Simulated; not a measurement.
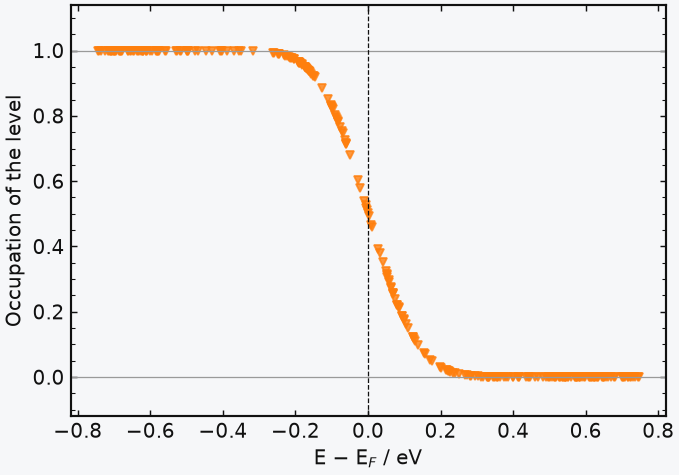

Occupations of the one-electron levels of the k mesh against their energy, from a run on PrSi₃, space group Pm-3m (No. 221), 4 atoms in the cell, with the program.

> Which smearing scheme was used (Fermi-Dirac, Gaussian, Methfessel-Paxton or cold), and about what width?

Gaussian smearing with a width of 0.15 eV. The occupations stay between 0 and 1 and die off fast, as an error function; the slope at the Fermi level is 1/(√π × width).

Run time: the run behind this (4 atoms in its input) took 1.8 min on 2 threads of Arm Neoverse V1, with a peak memory of 0.74 GiB. The host was shared, and the program was a development build.
